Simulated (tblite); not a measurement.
**C3H10AlNSi (SMILES C/C=[C](\N)[AlH][SiH3]) at GFN2-xTB**

Aim: the adiabatic singlet–triplet gap of C3H10AlNSi at GFN2-xTB, from 2 runs. Input form: a Python script.

The calculation is run with tblite 0.8.0.

5 further runs of the same task are left out: 5 set aside as unsound or not needed.

**1. Starting point**

The species is C3H10AlNSi (16 atoms), meant as a singlet with charge 0. As SMILES, `C/C=[C](\N)[AlH][SiH3]`. The shape comes from a force field and isn't a relaxed structure. This is one conformer, not always the lowest. The run starts from this shape.

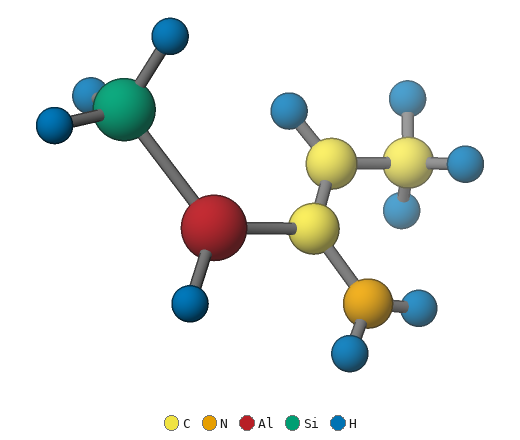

Viewed from a chosen angle; carbon yellow, nitrogen amber, aluminium red, silicon teal, hydrogen blue.

**2. A structure relaxation at GFN2-xTB**

script.py reads:

```python
import json
import numpy as np
from tblite.interface import Calculator
from scipy.optimize import minimize

symbols = ["C", "C", "C", "N", "Al", "Si", "H", "H", "H", "H", "H", "H", "H", "H", "H", "H"]
numbers = np.array([6, 6, 6, 7, 13, 14, 1, 1, 1, 1, 1, 1, 1, 1, 1, 1])
positions = np.array([  # bohr
    [-1.011570, -2.398440, -4.030408],
    [-0.735859, -0.673309, -1.782768],
    [0.812015, -1.232101, 0.072377],
    [2.517115, -3.467458, 0.081825],
    [1.198086, 1.092262, 2.970272],
    [-1.223598, 4.881541, 3.144315],
    [-2.468738, -1.436003, -5.322981],
    [0.775922, -2.485935, -5.113599],
    [-1.800531, -4.169303, -3.388279],
    [-1.819617, 1.062215, -1.639904],
    [2.283167, -4.800471, -1.340383],
    [3.640557, -3.849183, 1.618739],
    [3.002586, 0.503990, 5.224526],
    [-0.657625, 6.446234, 0.972831],
    [-0.643452, 6.216632, 5.486442],
    [-3.911922, 4.266624, 3.130898],
])

calc = Calculator("GFN2-xTB", numbers, positions, charge=0, uhf=0)
calc.set("verbosity", 0)
calc.add("spin-polarization", 1.0)
last, frames, energies, grads = [None], [], [], []

def fun(x):
    calc.update(x.reshape(-1, 3))
    last[0] = calc.singlepoint(last[0])
    return float(last[0].get('energy')), last[0].get('gradient').ravel()

def show(x):
    e, g = fun(x)
    frames.append(x.reshape(-1, 3).tolist())
    energies.append(e)
    grads.append(g.reshape(-1, 3).tolist())
    print(f"{len(energies) - 1:4d} {e:16.9f} {np.abs(g).max():12.3e} {np.linalg.norm(g):12.3e}")

print("step      energy/Eh       max grad     grad norm")
show(positions.ravel())
opt = minimize(fun, positions.ravel(), jac=True, method="BFGS", callback=show, options={"gtol": 0.001, "maxiter": 200})
print("converged:", opt.success, "-", opt.message)
fun(opt.x)
result = last[0]
final = opt.x.reshape(-1, 3)
print("final geometry (angstrom)")
for s, p in zip(symbols, final * 0.529177210903):
    print(f"{s:<2} {p[0]:12.6f} {p[1]:12.6f} {p[2]:12.6f}")
print(f"E(total): {result.get('energy') * 627.5095:.8f} kcal/mol")
eps = np.atleast_2d(result.get("orbital-energies")) * 27.211386
occ = np.atleast_2d(result.get("orbital-occupations"))
filled = occ.sum(axis=0) if eps.shape[0] == 1 else occ[0]
homo = np.nonzero(filled > 0.5)[0].max()
print("  MO   occupation   energy/eV")
for i in range(max(0, homo - 4), min(eps.shape[1], homo + 5)):
    print(f"{i + 1:4d} {filled[i]:10.4f} {eps[0, i]:12.4f}")
mu = result.get("dipole") * 2.541746
print(f"dipole: {np.linalg.norm(mu):.4f} D, components " + " ".join(f"{c:.4f}" for c in mu))
q = result.get("charges")
print("Charges:", " ".join(f"{s}{i + 1}={c:+.4f}" for i, (s, c) in enumerate(zip(symbols, q))))
out = {k: np.asarray(result.get(k)).tolist() for k in ("energy", "gradient", "charges", "dipole", "orbital-energies", "orbital-occupations")}
out.update(symbols=symbols, positions=(positions * 0.529177210903).tolist(), final=final.tolist(), frames=frames, step_energies=energies, grads=grads, success=bool(opt.success))
json.dump(out, open("results.json", "w"))
```

Command:

```bash
python script.py
```

Output:

```text
step      energy/Eh       max grad     grad norm
   0    -17.154354179    6.326e-02    1.257e-01
   1    -17.164596683    2.139e-02    6.242e-02
   2    -17.168783288    1.451e-02    3.942e-02
   3    -17.170154523    9.802e-03    2.709e-02
   4    -17.171227215    7.106e-03    1.916e-02
   5    -17.171644423    6.585e-03    1.724e-02
   6    -17.172231216    5.260e-03    1.560e-02
   7    -17.172654672    5.977e-03    1.691e-02
   8    -17.173224982    5.789e-03    1.877e-02
   9    -17.173823496    7.278e-03    1.851e-02
  10    -17.174332793    6.820e-03    1.570e-02
  11    -17.174724186    5.800e-03    1.354e-02
  12    -17.175050895    5.546e-03    1.379e-02
  13    -17.175407153    5.299e-03    1.385e-02
  14    -17.175701071    3.854e-03    1.151e-02
  15    -17.175875742    3.297e-03    9.306e-03
  16    -17.176015744    2.947e-03    8.626e-03
  17    -17.176139654    2.669e-03    8.231e-03
  18    -17.176236634    2.206e-03    6.703e-03
  19    -17.176297338    2.114e-03    4.885e-03
  20    -17.176333488    2.293e-03    4.189e-03
  21    -17.176363021    1.812e-03    4.177e-03
  22    -17.176394892    1.518e-03    4.191e-03
  23    -17.176425414    1.352e-03    3.960e-03
  24    -17.176451279    1.383e-03    3.495e-03
  25    -17.176469995    9.781e-04    2.796e-03
converged: True - Optimization terminated successfully.
final geometry (angstrom)
C     -0.568494    -1.223656    -2.147098
C     -0.313469    -0.426409    -0.899796
C      0.591224    -0.725676     0.055642
N      1.457679    -1.810547    -0.035823
Al     0.629530     0.572727     1.546125
Si    -0.667215     2.610032     1.675804
H     -1.307011    -0.736713    -2.778543
H      0.353453    -1.347218    -2.718174
H     -0.936004    -2.223780    -1.899110
H     -0.907478     0.475463    -0.761414
H      1.175449    -2.576984    -0.632570
H      1.848115    -2.103876     0.849337
H      1.631835     0.098579     2.674733
H     -0.441654     3.555141     0.556794
H     -0.432603     3.430651     2.887379
H     -2.136358     2.409668     1.671110
E(total): -10778.39809798 kcal/mol
  MO   occupation   energy/eV
  13     1.0000     -11.3705
  14     1.0000     -11.3546
  15     1.0000     -10.2712
  16     1.0000      -9.5319
  17     1.0000      -9.2645
  18     0.0000      -6.0260
  19     0.0000      -5.8202
  20     0.0000      -5.5749
  21     0.0000      -5.4263
dipole: 1.6637 D, components -0.2636 -1.6136 -0.3081
Charges: C1=-0.0931 C2=-0.0752 C3=-0.0624 N4=-0.2651 Al5=+0.2391 Si6=+0.3615 H7=+0.0285 H8=+0.0360 H9=+0.0277 H10=+0.0228 H11=+0.1460 H12=+0.1580 H13=-0.1897 H14=-0.1108 H15=-0.1108 H16=-0.1124
```

Wall time 2 s (1 thread of AMD EPYC (Zen 3), shared host).

Step by step:

```tsv
step	energy from the first frame kept (eV)	largest force (eV/Å)
0	0.0000	4.5575
2	-0.3926	1.0085
4	-0.4591	0.3985
6	-0.4865	0.2906
8	-0.5135	0.4060
10	-0.5436	0.3739
12	-0.5632	0.3254
14	-0.5809	0.2281
16	-0.5894	0.1971
18	-0.5955	0.1636
20	-0.5981	0.1325
22	-0.5998	0.1019
24	-0.6013	0.0842
25	-0.6018	0.0738
```

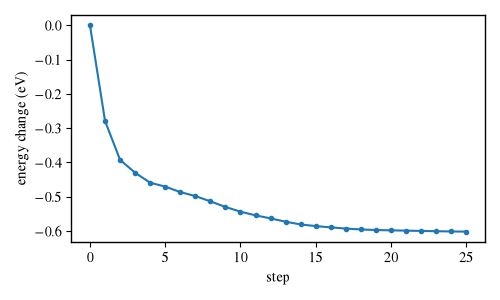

Energy along the run.

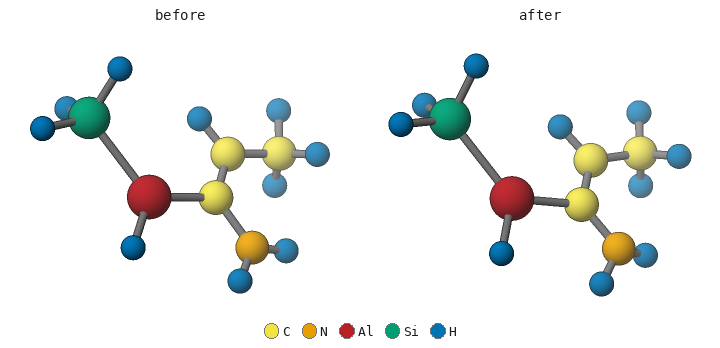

Before and after, at one scale.

After the run. Bond lengths: C1–C2 1.502 Å, C2–C3 1.349 Å, C3–N4 1.391 Å, C3–Al5 1.977 Å, Al5–Si6 2.418 Å, C1–H7 1.087 Å, C1–H8 1.092 Å, C1–H9 1.094 Å, C2–H10 1.089 Å, N4–H11 1.012 Å, N4–H12 1.011 Å, Al5–H13 1.582 Å, Si6–H14 1.482 Å, Si6–H15 1.482 Å, Si6–H16 1.483 Å. Some angles: C1–C2–C3 125.7°, C2–C3–N4 122.9°, C2–C3–Al5 113.6°, N4–C3–Al5 123.3°, C3–Al5–Si6 125.7°, C1–C2–H10 116.9°, C3–C2–H10 117.4°, C2–C1–H7 111.1°, C2–C1–H8 110.6°, C2–C1–H9 110.7°.

**3. The triplet, same level**

job.py reads:

```python
"""GFN2-xTB geometry optimisation"""
import json
import numpy as np
from tblite.interface import Calculator
from scipy.optimize import minimize

symbols = ["C", "C", "C", "N", "Al", "Si", "H", "H", "H", "H", "H", "H", "H", "H", "H", "H"]
numbers = np.array([6, 6, 6, 7, 13, 14, 1, 1, 1, 1, 1, 1, 1, 1, 1, 1])
positions = np.array([  # bohr
    [-1.011570, -2.398440, -4.030408],
    [-0.735859, -0.673309, -1.782768],
    [0.812015, -1.232101, 0.072377],
    [2.517115, -3.467458, 0.081825],
    [1.198086, 1.092262, 2.970272],
    [-1.223598, 4.881541, 3.144315],
    [-2.468738, -1.436003, -5.322981],
    [0.775922, -2.485935, -5.113599],
    [-1.800531, -4.169303, -3.388279],
    [-1.819617, 1.062215, -1.639904],
    [2.283167, -4.800471, -1.340383],
    [3.640557, -3.849183, 1.618739],
    [3.002586, 0.503990, 5.224526],
    [-0.657625, 6.446234, 0.972831],
    [-0.643452, 6.216632, 5.486442],
    [-3.911922, 4.266624, 3.130898],
])

tb = Calculator("GFN2-xTB", numbers, positions, charge=0, uhf=2)
tb.set("verbosity", 0)
tb.add("spin-polarization", 1.0)
last, frames, energies, grads = [None], [], [], []

def fun(x):
    tb.update(x.reshape(-1, 3))
    last[0] = tb.singlepoint(last[0])
    return float(last[0].get('energy')), last[0].get('gradient').ravel()

def show(x):
    e, g = fun(x)
    frames.append(x.reshape(-1, 3).tolist())
    energies.append(e)
    grads.append(g.reshape(-1, 3).tolist())
    print(f"{len(energies) - 1:4d} {e:16.9f} {np.abs(g).max():12.3e} {np.linalg.norm(g):12.3e}")

print("step      energy/Eh       max grad     grad norm")
show(positions.ravel())
opt = minimize(fun, positions.ravel(), jac=True, method="BFGS", callback=show, options={"gtol": 0.001, "maxiter": 200})
print("converged:", opt.success, "-", opt.message)
fun(opt.x)
res = last[0]
final = opt.x.reshape(-1, 3)
print("final geometry (angstrom)")
for s, p in zip(symbols, final * 0.529177210903):
    print(f"{s:<2} {p[0]:12.6f} {p[1]:12.6f} {p[2]:12.6f}")
print(f"Energy: {res.get('energy') * 2625.4996:.8f} kJ/mol")
eps = np.atleast_2d(res.get("orbital-energies")) * 27.211386
occ = np.atleast_2d(res.get("orbital-occupations"))
filled = occ.sum(axis=0) if eps.shape[0] == 1 else occ[0]
homo = np.nonzero(filled > 0.5)[0].max()
print(f"HOMO {eps[0, homo]:.4f} eV")
if homo + 1 < eps.shape[1]:
    print(f"LUMO {eps[0, homo + 1]:.4f} eV, gap {eps[0, homo + 1] - eps[0, homo]:.4f} eV")
mu = res.get("dipole") * 2.541746
print(f"dipole: {np.linalg.norm(mu):.4f} D, components " + " ".join(f"{c:.4f}" for c in mu))
q = res.get("charges")
print("Charges:", " ".join(f"{s}{i + 1}={c:+.4f}" for i, (s, c) in enumerate(zip(symbols, q))))
out = {k: np.asarray(res.get(k)).tolist() for k in ("energy", "gradient", "charges", "dipole", "orbital-energies", "orbital-occupations")}
out.update(symbols=symbols, positions=(positions * 0.529177210903).tolist(), final=final.tolist(), frames=frames, step_energies=energies, grads=grads, success=bool(opt.success))
json.dump(out, open("results.json", "w"))
```

Command:

```bash
python job.py
```

Output:

```text
step      energy/Eh       max grad     grad norm
   0    -17.038404309    6.257e-02    1.273e-01
   1    -17.049205529    2.040e-02    5.960e-02
   2    -17.053404388    9.998e-03    3.171e-02
   3    -17.054618575    9.814e-03    2.605e-02
   4    -17.056213601    2.561e-02    4.430e-02
   5    -17.057311220    2.365e-02    5.254e-02
   6    -17.058459336    1.636e-02    4.574e-02
   7    -17.060196928    1.152e-02    3.411e-02
   8    -17.061785301    9.637e-03    2.317e-02
   9    -17.062400907    5.774e-03    1.780e-02
  10    -17.062827575    4.200e-03    1.418e-02
  11    -17.063117663    4.652e-03    1.323e-02
  12    -17.063428228    4.940e-03    1.435e-02
  13    -17.063844749    5.500e-03    1.556e-02
  14    -17.064254825    4.694e-03    1.315e-02
  15    -17.064471054    2.855e-03    8.949e-03
  16    -17.064578340    2.105e-03    6.937e-03
  17    -17.064662760    2.018e-03    6.917e-03
  18    -17.064751172    2.721e-03    7.569e-03
  19    -17.064865114    2.959e-03    8.074e-03
  20    -17.064982172    3.790e-03    7.800e-03
  21    -17.065079793    3.351e-03    6.865e-03
  22    -17.065152519    1.932e-03    5.935e-03
  23    -17.065211231    1.661e-03    5.557e-03
  24    -17.065266966    1.824e-03    5.572e-03
  25    -17.065321214    1.827e-03    5.239e-03
  26    -17.065362202    1.475e-03    4.237e-03
  27    -17.065388172    1.754e-03    3.476e-03
  28    -17.065409432    1.771e-03    3.510e-03
  29    -17.065434740    1.538e-03    3.999e-03
  30    -17.065464578    1.478e-03    4.159e-03
  31    -17.065491491    1.386e-03    3.592e-03
  32    -17.065511428    1.356e-03    3.141e-03
  33    -17.065529906    1.549e-03    3.419e-03
  34    -17.065555111    1.622e-03    4.264e-03
  35    -17.065593352    1.711e-03    5.271e-03
  36    -17.065646248    2.280e-03    5.989e-03
  37    -17.065711545    2.408e-03    6.389e-03
  38    -17.065789022    2.078e-03    6.904e-03
  39    -17.065884418    2.711e-03    7.789e-03
  40    -17.066001343    3.496e-03    8.866e-03
  41    -17.066146518    3.498e-03    9.978e-03
  42    -17.066338068    4.807e-03    1.099e-02
  43    -17.066569632    4.662e-03    1.157e-02
  44    -17.066776898    6.221e-03    1.314e-02
  45    -17.066898977    4.136e-03    1.170e-02
  46    -17.067104221    4.241e-03    1.099e-02
  47    -17.067404738    6.761e-03    1.205e-02
  48    -17.067701019    6.083e-03    1.260e-02
  49    -17.068035348    4.267e-03    1.267e-02
  50    -17.068514407    4.301e-03    1.270e-02
  51    -17.068807262    9.245e-03    1.673e-02
  52    -17.069069351    8.276e-03    1.555e-02
  53    -17.069135712    8.037e-03    1.596e-02
  54    -17.069252935    6.363e-03    1.354e-02
  55    -17.069451648    3.337e-03    9.776e-03
  56    -17.069750525    3.703e-03    1.030e-02
  57    -17.070055284    5.782e-03    1.394e-02
  58    -17.070482589    7.501e-03    1.668e-02
  59    -17.071146921    8.382e-03    1.861e-02
  60    -17.072004557    7.457e-03    1.935e-02
  61    -17.072664560    7.894e-03    1.916e-02
  62    -17.073301432    4.803e-03    1.624e-02
  63    -17.073742700    6.309e-03    1.882e-02
  64    -17.074421869    7.611e-03    1.785e-02
  65    -17.075368845    6.170e-03    1.840e-02
  66    -17.075989208    6.184e-03    1.766e-02
  67    -17.076531477    5.740e-03    1.552e-02
  68    -17.076986359    4.724e-03    1.499e-02
  69    -17.077453799    6.538e-03    1.748e-02
  70    -17.077943902    7.269e-03    1.818e-02
  71    -17.078453050    7.901e-03    1.629e-02
  72    -17.079075861    4.199e-03    1.434e-02
  73    -17.079425065    5.232e-03    1.473e-02
  74    -17.079928423    7.220e-03    1.764e-02
  75    -17.080462018    7.210e-03    1.821e-02
  76    -17.081089503    8.856e-03    2.106e-02
  77    -17.081674450    7.090e-03    1.574e-02
  78    -17.081982587    1.110e-02    2.129e-02
  79    -17.082327509    3.988e-03    1.127e-02
  80    -17.082518059    2.371e-03    8.430e-03
  81    -17.082767722    3.381e-03    1.030e-02
  82    -17.082946452    4.403e-03    1.116e-02
  83    -17.083146171    3.172e-03    9.054e-03
  84    -17.083286929    1.866e-03    6.965e-03
  85    -17.083395432    2.319e-03    6.374e-03
  86    -17.083484961    2.394e-03    6.683e-03
  87    -17.083573997    2.571e-03    7.307e-03
  88    -17.083662486    2.494e-03    6.485e-03
  89    -17.083742142    3.308e-03    6.265e-03
  90    -17.083812099    2.193e-03    5.599e-03
  91    -17.083876029    2.037e-03    5.418e-03
  92    -17.083942636    1.690e-03    5.264e-03
  93    -17.084005277    1.731e-03    5.159e-03
  94    -17.084063184    1.983e-03    5.200e-03
  95    -17.084115213    1.749e-03    4.918e-03
  96    -17.084175702    1.531e-03    4.874e-03
  97    -17.084241418    1.743e-03    5.064e-03
  98    -17.084306685    1.998e-03    5.149e-03
  99    -17.084362389    1.715e-03    4.867e-03
 100    -17.084412812    1.730e-03    4.725e-03
 101    -17.084454208    1.440e-03    4.200e-03
 102    -17.084490467    1.862e-03    4.749e-03
 103    -17.084525084    1.661e-03    4.611e-03
 104    -17.084563827    1.617e-03    3.877e-03
 105    -17.084602775    1.101e-03    3.599e-03
 106    -17.084627561    1.260e-03    3.268e-03
 107    -17.084650494    1.090e-03    3.217e-03
 108    -17.084669867    1.122e-03    3.176e-03
 109    -17.084693664    9.282e-04    3.262e-03
converged: True - Optimization terminated successfully.
final geometry (angstrom)
C     -0.394720    -0.971339    -2.360362
C     -0.705663    -1.106015    -0.907423
C      0.284658    -0.877285     0.117320
N      1.182441    -1.925668     0.390234
Al     0.683615     0.707740     1.199567
Si    -0.520612     2.763710     1.627186
H     -0.890067    -0.102583    -2.806315
H      0.676446    -0.869756    -2.515375
H     -0.745355    -1.855110    -2.899690
H     -1.726403    -1.349137    -0.645887
H      0.868198    -2.870306     0.219050
H      1.738307    -1.798941     1.228375
H      2.016075     0.432517     2.009972
H     -0.449311     3.875090     0.652832
H     -0.066299     3.374217     2.897560
H     -1.974310     2.550266     1.837355
Energy: -44855.85638099 kJ/mol
HOMO -7.5985 eV
LUMO -5.8595 eV, gap 1.7390 eV
dipole: 1.8121 D, components -0.2289 -1.7833 -0.2259
Charges: C1=-0.0940 C2=-0.0723 C3=-0.0822 N4=-0.2332 Al5=+0.2155 Si6=+0.3641 H7=+0.0349 H8=+0.0383 H9=+0.0382 H10=+0.0167 H11=+0.1531 H12=+0.1709 H13=-0.2091 H14=-0.1099 H15=-0.1129 H16=-0.1179
```

Run time: 4.5 s. Hardware: 1 thread of AMD EPYC (Zen 3), shared host.

Step by step:

```tsv
step	energy from the first frame kept (eV)	largest force (eV/Å)
0	0.0000	4.5205
5	-0.5145	1.4838
10	-0.6646	0.2771
15	-0.7093	0.1824
20	-0.7232	0.2427
25	-0.7324	0.1312
30	-0.7363	0.0815
35	-0.7399	0.1115
40	-0.7510	0.1814
45	-0.7754	0.2249
50	-0.8193	0.2475
55	-0.8448	0.2149
60	-0.9143	0.4123
65	-1.0059	0.3832
70	-1.0759	0.4832
75	-1.1444	0.4222
80	-1.2004	0.1612
85	-1.2243	0.1450
90	-1.2356	0.1354
95	-1.2439	0.1005
100	-1.2520	0.0997
105	-1.2571	0.0705
109	-1.2596	0.0629
```

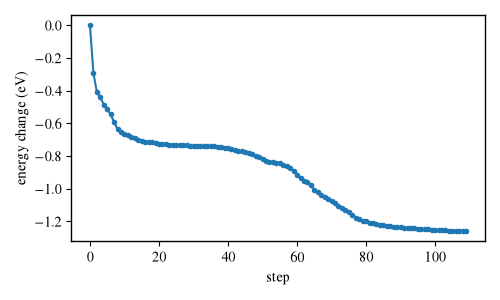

Energy along the run.

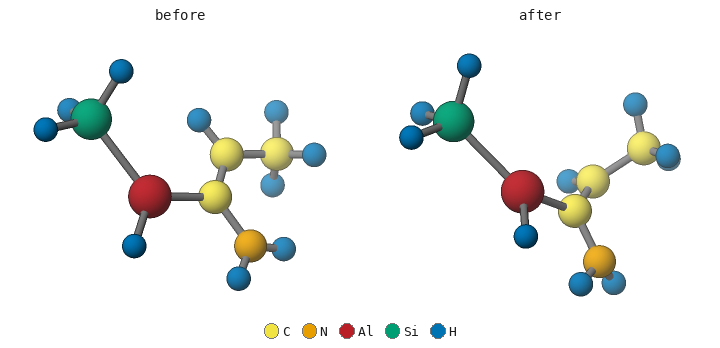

Before and after, at one scale.

After the run. Bond lengths: C1–C2 1.492 Å, C2–C3 1.443 Å, C3–N4 1.407 Å, C3–Al5 1.960 Å, Al5–Si6 2.421 Å, C1–H7 1.095 Å, C1–H8 1.087 Å, C1–H9 1.093 Å, C2–H10 1.081 Å, N4–H11 1.010 Å, N4–H12 1.014 Å, Al5–H13 1.584 Å, Si6–H14 1.480 Å, Si6–H15 1.481 Å, Si6–H16 1.484 Å. Some angles: C1–C2–C3 122.3°, C2–C3–N4 117.2°, C2–C3–Al5 131.3°, N4–C3–Al5 111.4°, C3–Al5–Si6 133.1°, C1–C2–H10 116.9°, C3–C2–H10 120.8°, C2–C1–H7 112.0°, C2–C1–H8 110.7°, C2–C1–H9 109.9°.

**4. Results**

At GFN2-xTB:

| quantity | value |
| --- | --- |
| singlet: total energy at the end | -17.17647 Eh |
| singlet: dipole moment | 1.66 D |
| singlet: HOMO energy | -9.26 eV |
| singlet: LUMO energy | -6.03 eV |
| singlet: HOMO–LUMO gap | 3.24 eV |
| triplet: total energy at the end | -17.08469 Eh |
| triplet: dipole moment | 1.81 D |
| triplet: HOMO energy (as the program lists it) | -7.60 eV |
| triplet: LUMO energy (as the program lists it) | -5.86 eV |
| adiabatic energy of the triplet above the singlet (no zero-point term) | 2.497 eV |

The adiabatic energy of the triplet above the singlet (no zero-point term) is 2.50 eV (241 kJ/mol). The optimisation (singlet) took 25 steps and changed the energy by -0.602 eV. Mulliken charges (singlet) run from -0.27 on N4 to +0.36 on Si6. The optimisation (triplet) took 109 steps and changed the energy by -1.260 eV. Mulliken charges (triplet) run from -0.23 on N4 to +0.36 on Si6.
